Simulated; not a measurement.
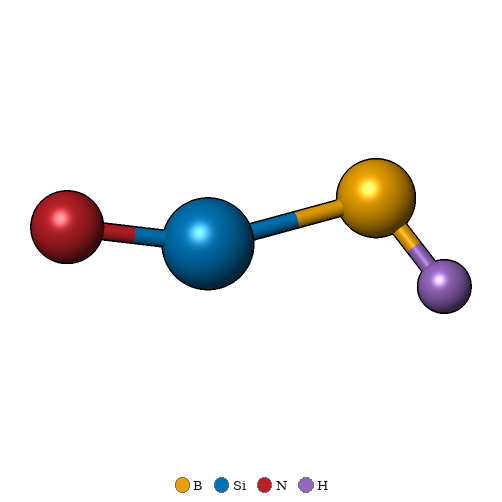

Charge −1, singlet. The computed structure is the end point of a PBE0-D4/def2-TZVPD optimisation. No frequency run is at hand to confirm it as a minimum. Level of theory: RHF-CCSD(T), frozen core/def2-TZVPPD.

Predict the main results.

The species is BHNSi(-).
- T1 diagnostic: 0.032

The CCSD(T)/def2-TZVPPD run behind this (4 atoms in its input) took 9.5 s (wall time) on 2 threads of Arm Neoverse V2. The host was shared with other jobs. The program was a development build.
